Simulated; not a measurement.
# SnCl3: single-point calculation

- system: SnCl3, multiplicity 2
- method: PBE0/def2-SVP, UKS, dispersion D4, core potentials def2-SVP

The geometry was optimised with r2SCAN/def2-SVP.

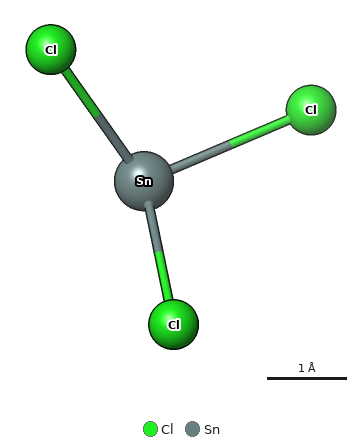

The input geometry (ball-and-stick view, seen at a tilt). Sticks mark near contacts.

The input:
```yaml
crystal:
  periodic: [false, false, false]
  atoms:
    - symbol: Cl
      position_ang: [-1.124136, -0.172920, 2.048999]
    - symbol: Sn
      position_ang: [0.018825, 0.073268, -0.013122]
    - symbol: Cl
      position_ang: [1.941435, -1.310944, 0.069043]
    - symbol: Cl
      position_ang: [-1.395905, -0.773034, -1.716510]
basis:
  gaussian:
    orbitals: def2-SVP
magnetization:
  spin_polarized: true
  initial_magnetization: 1
hamiltonian:
  xc: pbe0
  dispersion: d4
```

Run on 1 thread of Arm Neoverse V1, 24 GiB of memory available, shared host.

Launched with:
```bash
dft run run.yaml --threads 1 --pin off --max-ram 3480MiB --events-out events.jsonl --progress --plain --runs-dir runs
```

Output:
```
Functional definition: PBE0
  name "PBE0"
  parameter a = 0.25
  parameter kappa = 0.804
  parameter beta = 0.06672455060314922
  exchange = (1 - a)*pbe_x(kappa = kappa, mu = beta*pi^2/3) + a*exact_x
  correlation = pbe_c(beta = beta)
816 factors; integrals over basis functions are off by at most 3.8e-4 eV
mean field evaluation 1: about -43376.9895 eV, gradient 1.5e1 eV
mean field evaluation 2: about -43375.5713 eV, gradient 2.2e1 eV
mean field evaluation 4: about -43378.4191 eV, gradient 4.1e-1 eV
mean field evaluation 8: about -43378.4890 eV, gradient 6.3e-3 eV
mean field evaluation 16: about -43378.4890 eV, gradient 8.2e-6 eV
mean field -43378.48900369 eV, -1594.1300678898 hartree, gradient 8.2e-6 eV, S^2 0.754302; 0 other end points of the search recorded, 0 dependent functions left out
reference -43378.48902785 eV, -1594.1300687774 hartree; 37, 36 occupied and 43, 44 virtual orbitals, 816 factors
Total energy: -43378.63275911 eV, -1594.1353508040 hartree
```

Results in brief:

- outcome: converged
- total energy: −1594.135351 hartree
- SCF energy: −1594.130069 hartree
- dispersion energy: −0.005282 hartree
- basis functions: 80
- ⟨S²⟩: 0.754
- SCF solution under orbital rotations: stable
- wall time: 6 s
- peak memory: 0.24 GiB
